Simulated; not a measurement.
# The band structure of 2H-MoSe₂ 4 layers, 2H (AA')

2H-MoSe₂ 4 layers, 2H (AA'); a = 3.278 Å in the plane. The bands below were calculated with the PBE functional (a plane-wave cutoff of 420 eV and 18 × 18 × 1 k-points). Zero is the top of the valence band.

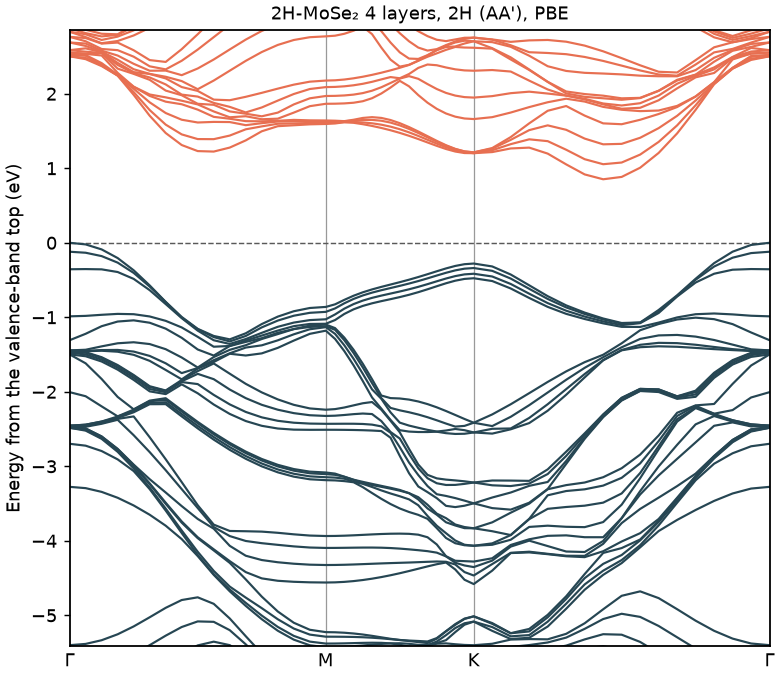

## Exercises

1. Where on the path is the highest filled state?
2. Where does the lowest empty state lie?
3. Is the gap on this path direct, and how large is it?

## Answers

1. At Γ.
2. Between K and Γ (about 44 % of the way from K).
3. Indirect, 0.85 eV; the smallest vertical gap is 1.48 eV.

PBE as a rule gives too small a gap, so the measured one is probably larger. Spin–orbit coupling isn't included.

Run time: 54 s on 4 threads of Intel Xeon 6975P-C (Granite Rapids), shared host (SCF, bands and DOS, PBE-D3(BJ), MoSe2, 12 atoms, k-mesh 18×18×1, cutoff 420 eV).
